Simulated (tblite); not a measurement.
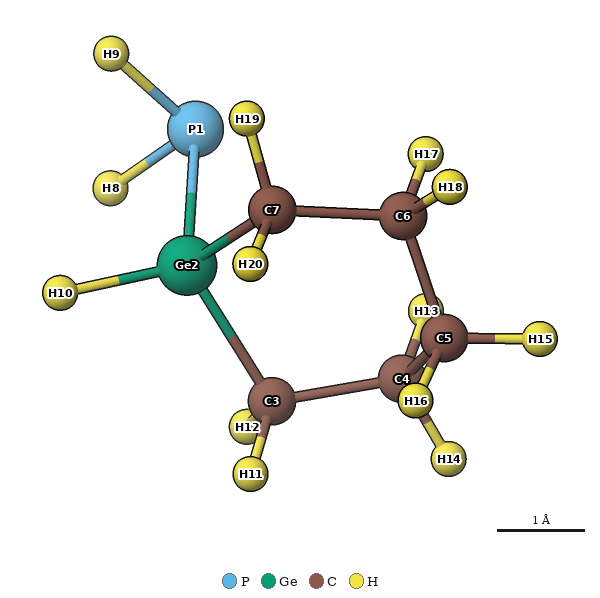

Figure 1. The starting structure (ball-and-stick view, seen at a tilt; atoms are numbered from 1 in the order of the input). Sticks mark near contacts. Bond lengths as drawn: C–C 1.53 to 1.55 Å, C–Ge 1.93 to 1.94 Å, C–H 1.10 to 1.12 Å, Ge–H 1.54 Å, Ge–P 2.30 Å and H–P 1.45 Å.

**Geometry relaxation, with input and output: C5H13GeP**

C5H13GeP, SMILES [PH2][GeH]1[CH2]CCC[CH2]1, computed with GFN2-xTB geometry optimisation, gas phase (tblite 0.8.0).

It belongs to a series of runs on one base structure; here: H on Ge replaced by PH2.

Input file
```
{"job": {"kind": "relax", "xc": "GFN2-xTB", "basis": "xTB"}, "charge": 0, "multiplicity": 1}
P      2.747300    -0.718800     0.408400
Ge     1.144800     0.818500    -0.193100
C      0.075100     0.100000    -1.626300
C     -0.867300    -0.979500    -1.104500
C     -1.788600    -0.485600     0.039600
C     -1.035200    -0.211900     1.343300
C     -0.127400     1.026100     1.260300
H      3.580000    -0.428600    -0.740800
H      3.442900     0.207600     1.283300
H      1.799000     2.163900    -0.564300
H     -0.534400     0.927100    -2.073800
H      0.728000    -0.319800    -2.410600
H     -0.272200    -1.851500    -0.729100
H     -1.494800    -1.346500    -1.939200
H     -2.552400    -1.260100     0.232400
H     -2.334500     0.430400    -0.282200
H     -0.424600    -1.097700     1.630800
H     -1.774500    -0.051200     2.155600
H      0.420800     1.158000     2.225600
H     -0.737300     1.930400     1.081500
```

The first line tells a small driver script what to run in tblite; the rest is the geometry in Å.

Machine: 1 CPU thread, shared host.

Launched with:
```bash
OMP_NUM_THREADS=1 python <driver script> task.json out
```

Log
```
step      E/eV     max force
  0    -592.42350    1.268
  1    -592.53639    0.680
  2    -592.58418    0.348
  3    -592.59662    0.332
  4    -592.61103    0.354
  5    -592.61844    0.215
  6    -592.62368    0.180
  7    -592.62629    0.116
  8    -592.62833    0.140
  9    -592.62977    0.097
 10    -592.63080    0.062
 11    -592.63159    0.061
 12    -592.63229    0.053
 13    -592.63280    0.045
 14    -592.63315    0.047
 15    -592.63345    0.039
 16    -592.63381    0.043
 17    -592.63418    0.041
 18    -592.63449    0.042
 19    -592.63471    0.034
 20    -592.63489    0.050
 21    -592.63509    0.051
 22    -592.63528    0.041
 23    -592.63544    0.042
 24    -592.63557    0.027
 25    -592.63566    0.021
 26    -592.63571    0.017
 27    -592.63576    0.019
 28    -592.63580    0.021
 29    -592.63585    0.020
 30    -592.63588    0.015
 31    -592.63591    0.011
 32    -592.63593    0.014
 33    -592.63596    0.013
 34    -592.63599    0.012
 35    -592.63602    0.013
 36    -592.63606    0.016
 37    -592.63611    0.021
 38    -592.63618    0.022
 39    -592.63624    0.015
 40    -592.63627    0.011
 41    -592.63629    0.011
 42    -592.63631    0.016
 43    -592.63635    0.015
 44    -592.63639    0.012
 45    -592.63643    0.012
 46    -592.63647    0.014
 47    -592.63652    0.022
 48    -592.63659    0.025
 49    -592.63666    0.021
 50    -592.63670    0.016
 51    -592.63674    0.015
 52    -592.63677    0.017
 53    -592.63682    0.025
 54    -592.63686    0.026
 55    -592.63690    0.017
 56    -592.63693    0.010
 57    -592.63695    0.013
 58    -592.63698    0.013
 59    -592.63700    0.011
 60    -592.63702    0.008
```

Trajectory as extended XYZ (Å, eV, eV/Å), 11 of the 61 frames kept, from step=0 to step=60
```
20
Properties=species:S:1:pos:R:3:forces:R:3 step=0 energy=-592.42350
P     2.7473   -0.7188    0.4084    1.0430   0.4200  -0.0310
Ge    1.1448    0.8185   -0.1931    0.9870   0.3530   0.2350
C     0.0751    0.1000   -1.6263   -0.6640   0.1990  -1.0620
C    -0.8673   -0.9795   -1.1045   -0.1720  -0.4520   0.3300
C    -1.7886   -0.4856    0.0396   -0.0460  -0.0420  -0.3510
C    -1.0352   -0.2119    1.3433    0.0400   0.0680   0.4080
C    -0.1274    1.0261    1.2603   -0.2800   0.2430   0.8820
H     3.5800   -0.4286   -0.7408   -0.4810  -0.0940   0.7950
H     3.4429    0.2076    1.2833   -0.4120  -0.5700  -0.6830
H     1.7990    2.1639   -0.5643   -0.1660  -0.0370  -0.0250
H    -0.5344    0.9271   -2.0738    0.4680  -0.6760   0.1410
H     0.7280   -0.3198   -2.4106   -0.4180   0.1660   0.0900
H    -0.2722   -1.8515   -0.7291   -0.3860   0.6140  -0.2320
H    -1.4948   -1.3465   -1.9392    0.2030   0.0990   0.3340
H    -2.5524   -1.2601    0.2324    0.2820   0.2230  -0.0850
H    -2.3345    0.4304   -0.2822    0.4040  -0.4610   0.1550
H    -0.4246   -1.0977    1.6308   -0.3260   0.4530  -0.2670
H    -1.7745   -0.0512    2.1556    0.2940  -0.1170  -0.3270
H     0.4208    1.1580    2.2256   -0.5690  -0.0070  -0.5520
H    -0.7373    1.9304    1.0815    0.1950  -0.3810   0.2450
20
Properties=species:S:1:pos:R:3:forces:R:3 step=6 energy=-592.62368
P     2.7894   -0.7405    0.4191   -0.0150   0.0230  -0.0090
Ge    1.1871    0.8198   -0.1811   -0.0060   0.0140  -0.0110
C     0.0633    0.0995   -1.6415   -0.0630   0.0230  -0.1670
C    -0.8732   -0.9739   -1.0967    0.0430  -0.0700   0.0050
C    -1.7728   -0.4867    0.0376   -0.0400   0.0470  -0.0560
C    -1.0350   -0.1999    1.3425    0.0410  -0.0260   0.0550
C    -0.1326    1.0285    1.2781   -0.0440   0.0710   0.1300
H     3.5713   -0.4183   -0.6814    0.0570  -0.0300   0.0190
H     3.4405    0.1813    1.2267    0.0590  -0.0320   0.0110
H     1.7857    2.1828   -0.5726   -0.0510  -0.0460   0.0090
H    -0.5255    0.8994   -2.0924    0.0040   0.0320   0.0270
H     0.6818   -0.3211   -2.4357   -0.0360  -0.0450  -0.0330
H    -0.2835   -1.8183   -0.7335    0.0780  -0.0410   0.0390
H    -1.4990   -1.3496   -1.9136   -0.0120   0.0290   0.0320
H    -2.5284   -1.2529    0.2291    0.0120  -0.0230   0.0130
H    -2.2990    0.4132   -0.2816   -0.0310   0.1150  -0.0440
H    -0.4365   -1.0741    1.6063    0.0760  -0.0620  -0.0010
H    -1.7710   -0.0617    2.1419    0.0030   0.0060  -0.0240
H     0.3714    1.1654    2.2367   -0.0640  -0.0130   0.0360
H    -0.7392    1.9179    1.1092   -0.0110   0.0290  -0.0300
20
Properties=species:S:1:pos:R:3:forces:R:3 step=12 energy=-592.63229
P     2.7909   -0.7385    0.4187   -0.0350  -0.0350   0.0070
Ge    1.1785    0.8176   -0.1814    0.0200  -0.0080   0.0000
C     0.0576    0.0976   -1.6563    0.0090   0.0390  -0.0050
C    -0.8690   -0.9759   -1.0953    0.0060  -0.0020  -0.0180
C    -1.7689   -0.4781    0.0346   -0.0060  -0.0080  -0.0120
C    -1.0312   -0.2011    1.3430    0.0030   0.0140   0.0230
C    -0.1388    1.0344    1.2901    0.0140   0.0200  -0.0010
H     3.5872   -0.4270   -0.6717    0.0320  -0.0120  -0.0380
H     3.4572    0.1695    1.2257    0.0280   0.0150   0.0430
H     1.7714    2.1785   -0.5731   -0.0200   0.0100  -0.0060
H    -0.5308    0.9060   -2.0946    0.0070  -0.0400   0.0140
H     0.6664   -0.3308   -2.4552   -0.0250   0.0330   0.0180
H    -0.2698   -1.8150   -0.7273   -0.0050   0.0250  -0.0010
H    -1.5027   -1.3529   -1.9038    0.0000  -0.0420  -0.0020
H    -2.5214   -1.2471    0.2283   -0.0320   0.0150  -0.0050
H    -2.2927    0.4260   -0.2885    0.0260   0.0020   0.0060
H    -0.4249   -1.0757    1.5991    0.0030   0.0150  -0.0120
H    -1.7703   -0.0686    2.1390   -0.0050  -0.0330   0.0210
H     0.3513    1.1686    2.2568   -0.0170   0.0130  -0.0380
H    -0.7450    1.9231    1.1088   -0.0040  -0.0200   0.0050
20
Properties=species:S:1:pos:R:3:forces:R:3 step=18 energy=-592.63449
P     2.7947   -0.7408    0.4199   -0.0040  -0.0050   0.0030
Ge    1.1807    0.8170   -0.1810   -0.0420  -0.0030  -0.0010
C     0.0542    0.1007   -1.6563   -0.0060  -0.0130   0.0130
C    -0.8685   -0.9772   -1.0960   -0.0010   0.0040   0.0230
C    -1.7695   -0.4758    0.0332    0.0100   0.0020   0.0110
C    -1.0308   -0.2020    1.3441    0.0030  -0.0100  -0.0210
C    -0.1422    1.0369    1.2891   -0.0070  -0.0150  -0.0110
H     3.5975   -0.4400   -0.6733   -0.0080   0.0020   0.0240
H     3.4667    0.1606    1.2359   -0.0050  -0.0120  -0.0220
H     1.7580    2.1823   -0.5762    0.0060   0.0190  -0.0060
H    -0.5378    0.9055   -2.0923   -0.0150   0.0190   0.0180
H     0.6590   -0.3218   -2.4596    0.0140   0.0020  -0.0030
H    -0.2624   -1.8084   -0.7233   -0.0010  -0.0060   0.0160
H    -1.4996   -1.3687   -1.9010    0.0210   0.0110   0.0100
H    -2.5316   -1.2366    0.2249    0.0000   0.0250  -0.0110
H    -2.2815    0.4351   -0.2901    0.0100  -0.0140   0.0040
H    -0.4164   -1.0727    1.5931   -0.0030  -0.0060  -0.0110
H    -1.7687   -0.0833    2.1449    0.0240   0.0020  -0.0150
H     0.3447    1.1774    2.2550    0.0090   0.0040   0.0000
H    -0.7516    1.9225    1.1061   -0.0040  -0.0060  -0.0200
20
Properties=species:S:1:pos:R:3:forces:R:3 step=24 energy=-592.63557
P     2.7893   -0.7447    0.4211    0.0010   0.0210  -0.0060
Ge    1.1782    0.8193   -0.1822    0.0240   0.0120   0.0010
C     0.0514    0.1023   -1.6539    0.0080  -0.0070   0.0130
C    -0.8653   -0.9792   -1.0917   -0.0040   0.0000   0.0010
C    -1.7684   -0.4742    0.0328   -0.0040   0.0070   0.0010
C    -1.0273   -0.2057    1.3421   -0.0030  -0.0050  -0.0040
C    -0.1443    1.0365    1.2857    0.0050  -0.0060  -0.0080
H     3.5992   -0.4459   -0.6668   -0.0200  -0.0080   0.0000
H     3.4692    0.1526    1.2343   -0.0210  -0.0070   0.0020
H     1.7510    2.1886   -0.5793    0.0040  -0.0080   0.0030
H    -0.5460    0.9077   -2.0821   -0.0060   0.0000   0.0000
H     0.6572   -0.3139   -2.4597   -0.0040  -0.0020  -0.0130
H    -0.2585   -1.8072   -0.7131    0.0080   0.0010   0.0030
H    -1.4916   -1.3750   -1.8971   -0.0020  -0.0050  -0.0070
H    -2.5405   -1.2252    0.2201    0.0120  -0.0100   0.0040
H    -2.2720    0.4404   -0.2908    0.0030   0.0160  -0.0080
H    -0.4108   -1.0763    1.5850    0.0060  -0.0050  -0.0030
H    -1.7612   -0.0907    2.1457    0.0000   0.0020   0.0090
H     0.3430    1.1835    2.2501   -0.0030   0.0040   0.0130
H    -0.7577    1.9180    1.0968   -0.0060  -0.0010  -0.0030
20
Properties=species:S:1:pos:R:3:forces:R:3 step=30 energy=-592.63588
P     2.7846   -0.7443    0.4208   -0.0060  -0.0110   0.0030
Ge    1.1796    0.8219   -0.1825    0.0020   0.0000  -0.0040
C     0.0520    0.1021   -1.6525   -0.0020   0.0100  -0.0110
C    -0.8639   -0.9797   -1.0901    0.0090  -0.0010  -0.0060
C    -1.7679   -0.4724    0.0325    0.0070  -0.0060  -0.0030
C    -1.0256   -0.2070    1.3413    0.0050   0.0030   0.0060
C    -0.1438    1.0358    1.2846    0.0000   0.0100   0.0040
H     3.5942   -0.4492   -0.6673   -0.0040   0.0000  -0.0030
H     3.4640    0.1504    1.2359   -0.0040   0.0020   0.0030
H     1.7525    2.1905   -0.5798    0.0030  -0.0050   0.0020
H    -0.5488    0.9071   -2.0773   -0.0010   0.0030  -0.0030
H     0.6544   -0.3117   -2.4625   -0.0020   0.0010   0.0040
H    -0.2560   -1.8060   -0.7090    0.0010  -0.0010   0.0010
H    -1.4882   -1.3776   -1.8964    0.0000  -0.0030   0.0030
H    -2.5394   -1.2239    0.2197   -0.0050   0.0030   0.0000
H    -2.2678    0.4444   -0.2924   -0.0010  -0.0100   0.0040
H    -0.4084   -1.0782    1.5811    0.0030   0.0000  -0.0010
H    -1.7570   -0.0926    2.1474   -0.0020  -0.0040   0.0010
H     0.3404    1.1863    2.2506   -0.0020   0.0010  -0.0020
H    -0.7601    1.9148    1.0929   -0.0020   0.0050   0.0020
20
Properties=species:S:1:pos:R:3:forces:R:3 step=36 energy=-592.63606
P     2.7794   -0.7474    0.4217   -0.0150  -0.0050   0.0000
Ge    1.1795    0.8229   -0.1834   -0.0150  -0.0020   0.0030
C     0.0512    0.1046   -1.6542   -0.0030  -0.0020   0.0000
C    -0.8610   -0.9799   -1.0900   -0.0030   0.0010   0.0000
C    -1.7652   -0.4733    0.0328   -0.0060   0.0010  -0.0020
C    -1.0230   -0.2071    1.3416    0.0000   0.0010   0.0000
C    -0.1442    1.0383    1.2844   -0.0030  -0.0020   0.0030
H     3.5870   -0.4524   -0.6681    0.0050  -0.0010   0.0050
H     3.4567    0.1485    1.2374    0.0050  -0.0020  -0.0030
H     1.7567    2.1897   -0.5790    0.0040  -0.0010   0.0000
H    -0.5515    0.9092   -2.0777    0.0060  -0.0120   0.0020
H     0.6528   -0.3093   -2.4649   -0.0010   0.0100   0.0040
H    -0.2517   -1.8048   -0.7075    0.0050   0.0100  -0.0070
H    -1.4853   -1.3808   -1.8948    0.0020   0.0000   0.0010
H    -2.5387   -1.2226    0.2196    0.0050  -0.0120   0.0030
H    -2.2657    0.4428   -0.2919    0.0000   0.0080  -0.0020
H    -0.4042   -1.0779    1.5793    0.0060   0.0100   0.0040
H    -1.7544   -0.0957    2.1485    0.0030  -0.0010  -0.0030
H     0.3388    1.1897    2.2510    0.0020   0.0030  -0.0110
H    -0.7625    1.9162    1.0920    0.0040  -0.0060   0.0030
20
Properties=species:S:1:pos:R:3:forces:R:3 step=42 energy=-592.63631
P     2.7668   -0.7525    0.4228    0.0050   0.0080  -0.0020
Ge    1.1754    0.8249   -0.1843    0.0070   0.0030   0.0020
C     0.0490    0.1079   -1.6562    0.0020   0.0000   0.0050
C    -0.8579   -0.9796   -1.0902   -0.0040   0.0020   0.0050
C    -1.7626   -0.4747    0.0332    0.0020   0.0000   0.0070
C    -1.0198   -0.2068    1.3419   -0.0010   0.0000  -0.0040
C    -0.1464    1.0420    1.2839    0.0000  -0.0010  -0.0080
H     3.5776   -0.4588   -0.6653   -0.0010  -0.0100   0.0040
H     3.4474    0.1425    1.2375   -0.0010  -0.0110   0.0010
H     1.7642    2.1871   -0.5774   -0.0020   0.0070  -0.0030
H    -0.5559    0.9100   -2.0792   -0.0120   0.0090  -0.0040
H     0.6519   -0.3023   -2.4672    0.0070  -0.0030  -0.0050
H    -0.2424   -1.7996   -0.7078    0.0000  -0.0040   0.0010
H    -1.4811   -1.3857   -1.8930   -0.0010   0.0020  -0.0040
H    -2.5349   -1.2254    0.2208    0.0090  -0.0020  -0.0010
H    -2.2633    0.4418   -0.2911   -0.0040  -0.0070   0.0010
H    -0.3947   -1.0735    1.5783   -0.0020  -0.0010   0.0000
H    -1.7504   -0.1006    2.1499    0.0000   0.0030   0.0000
H     0.3386    1.1961    2.2486    0.0030   0.0000   0.0050
H    -0.7667    1.9178    1.0919   -0.0080   0.0040  -0.0010
20
Properties=species:S:1:pos:R:3:forces:R:3 step=48 energy=-592.63659
P     2.7509   -0.7576    0.4238   -0.0050  -0.0150   0.0030
Ge    1.1737    0.8320   -0.1864   -0.0050   0.0110  -0.0150
C     0.0468    0.1143   -1.6587    0.0010   0.0050  -0.0050
C    -0.8534   -0.9779   -1.0901    0.0120  -0.0020  -0.0110
C    -1.7581   -0.4777    0.0351   -0.0020  -0.0090  -0.0150
C    -1.0151   -0.2051    1.3418    0.0020  -0.0010   0.0040
C    -0.1487    1.0484    1.2814    0.0030   0.0040   0.0090
H     3.5687   -0.4744   -0.6609    0.0030  -0.0010  -0.0040
H     3.4383    0.1281    1.2413    0.0050   0.0020   0.0060
H     1.7716    2.1912   -0.5784   -0.0080   0.0020  -0.0010
H    -0.5655    0.9124   -2.0813    0.0210  -0.0100   0.0090
H     0.6522   -0.2937   -2.4699   -0.0160   0.0090   0.0070
H    -0.2332   -1.7952   -0.7087   -0.0010   0.0030  -0.0020
H    -1.4760   -1.3873   -1.8921    0.0010   0.0050   0.0040
H    -2.5233   -1.2348    0.2236   -0.0110  -0.0050   0.0070
H    -2.2659    0.4347   -0.2891   -0.0080  -0.0040   0.0030
H    -0.3857   -1.0686    1.5777    0.0030  -0.0010   0.0020
H    -1.7451   -0.1022    2.1507    0.0000   0.0040   0.0020
H     0.3386    1.2038    2.2451   -0.0070   0.0070  -0.0020
H    -0.7758    1.9203    1.0919    0.0130  -0.0020  -0.0040
20
Properties=species:S:1:pos:R:3:forces:R:3 step=54 energy=-592.63686
P     2.7366   -0.7638    0.4252   -0.0050   0.0030  -0.0010
Ge    1.1729    0.8399   -0.1897    0.0070  -0.0170   0.0190
C     0.0459    0.1199   -1.6594   -0.0020   0.0010  -0.0020
C    -0.8488   -0.9768   -1.0911   -0.0070   0.0040   0.0070
C    -1.7551   -0.4832    0.0361   -0.0010   0.0050   0.0110
C    -1.0111   -0.2038    1.3416    0.0050   0.0050   0.0020
C    -0.1493    1.0535    1.2795    0.0010   0.0010  -0.0060
H     3.5618   -0.4904   -0.6567    0.0000   0.0010  -0.0010
H     3.4318    0.1132    1.2461   -0.0010   0.0000  -0.0010
H     1.7726    2.1982   -0.5810   -0.0060   0.0000  -0.0010
H    -0.5685    0.9161   -2.0803   -0.0060   0.0110   0.0050
H     0.6491   -0.2843   -2.4732    0.0060  -0.0040  -0.0040
H    -0.2244   -1.7913   -0.7109   -0.0020   0.0000  -0.0070
H    -1.4714   -1.3869   -1.8925    0.0050  -0.0030   0.0000
H    -2.5152   -1.2451    0.2281    0.0080  -0.0040  -0.0010
H    -2.2717    0.4249   -0.2863    0.0010   0.0000  -0.0030
H    -0.3774   -1.0642    1.5782   -0.0020   0.0030   0.0030
H    -1.7405   -0.1016    2.1515    0.0020  -0.0030  -0.0050
H     0.3366    1.2134    2.2432   -0.0040  -0.0030  -0.0070
H    -0.7791    1.9230    1.0886    0.0020   0.0000  -0.0070
20
Properties=species:S:1:pos:R:3:forces:R:3 step=60 energy=-592.63702
P     2.7279   -0.7692    0.4266    0.0080   0.0010   0.0000
Ge    1.1735    0.8411   -0.1894   -0.0010  -0.0010  -0.0020
C     0.0452    0.1243   -1.6598    0.0000  -0.0020   0.0050
C    -0.8464   -0.9750   -1.0915    0.0000  -0.0030   0.0000
C    -1.7527   -0.4860    0.0376    0.0020  -0.0020  -0.0010
C    -1.0082   -0.2020    1.3417   -0.0030  -0.0020  -0.0020
C    -0.1498    1.0570    1.2769   -0.0020  -0.0020  -0.0020
H     3.5560   -0.4998   -0.6541    0.0000   0.0000   0.0000
H     3.4265    0.1040    1.2486    0.0000  -0.0010   0.0000
H     1.7705    2.2006   -0.5820    0.0030  -0.0060   0.0030
H    -0.5708    0.9218   -2.0764   -0.0010   0.0000   0.0000
H     0.6474   -0.2785   -2.4753   -0.0020   0.0060  -0.0030
H    -0.2190   -1.7885   -0.7144    0.0040  -0.0020   0.0050
H    -1.4676   -1.3875   -1.8925   -0.0060   0.0050  -0.0030
H    -2.5072   -1.2531    0.2314    0.0020   0.0010  -0.0020
H    -2.2753    0.4188   -0.2850    0.0000  -0.0030   0.0030
H    -0.3719   -1.0602    1.5796    0.0010   0.0000  -0.0010
H    -1.7373   -0.1018    2.1518   -0.0020   0.0040   0.0000
H     0.3342    1.2194    2.2408    0.0010   0.0060   0.0020
H    -0.7801    1.9252    1.0822   -0.0030   0.0000  -0.0030
```

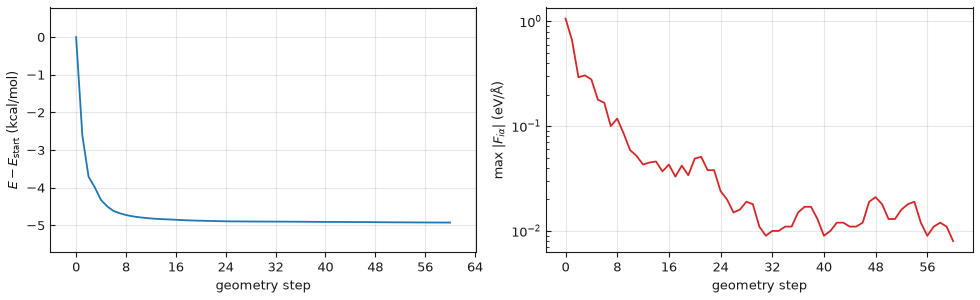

Figure 2. Progress of the relaxation, step by step (steps are counted from 0).

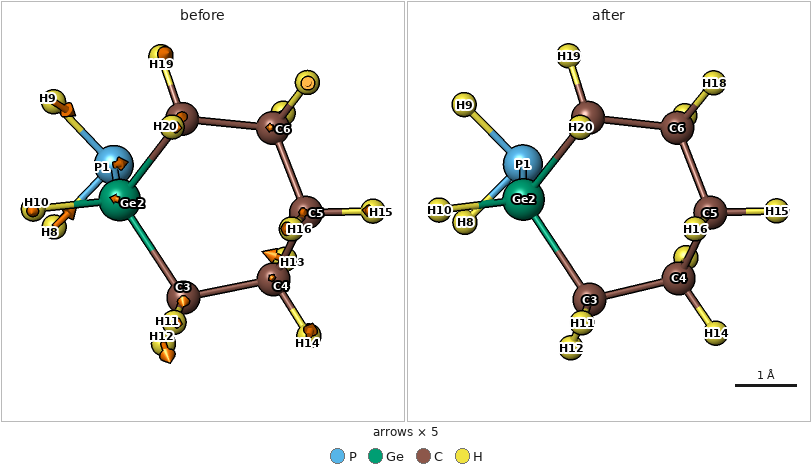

Figure 3. Before (left) and after (right) the relaxation, at one scale (ball-and-stick view, seen at a tilt). The orange arrows give the displacements, magnified 5 times. The energy falls by 4.92 kcal/mol in 60 geometry steps. The largest force component goes from 1.1 to 0.008 eV/Å. The largest moves after the best rigid fit, 0.12 Å, are those of H8, H9 and H12. Largest moves by element: H 0.12 Å, P 0.06 Å, C 0.05 Å, Ge 0.04 Å. Distances before and after: P1–H8 1.449 → 1.388 Å, Ge2–C3 1.927 → 1.987 Å, Ge2–C7 1.943 → 1.987 Å, C3–H11 1.121 → 1.090 Å. Among the angles that change: P1–Ge2–H10 110.5° → 114.9°, Ge2–C3–C4 110.6° → 108.4°, H8–P1–H9 94.3° → 92.2°. (Atoms are counted from 1 in the order of the input.)

Summary

```json
{"quantity": "outcome", "value": "converged"}
{"quantity": "total energy", "value": "−592.6370 eV"}
{"quantity": "wall time", "value": "0.77 s"}
{"quantity": "peak memory", "value": "0.18 GiB"}
```

Hardware: one thread of Arm Neoverse N1. The machine was shared with other jobs.
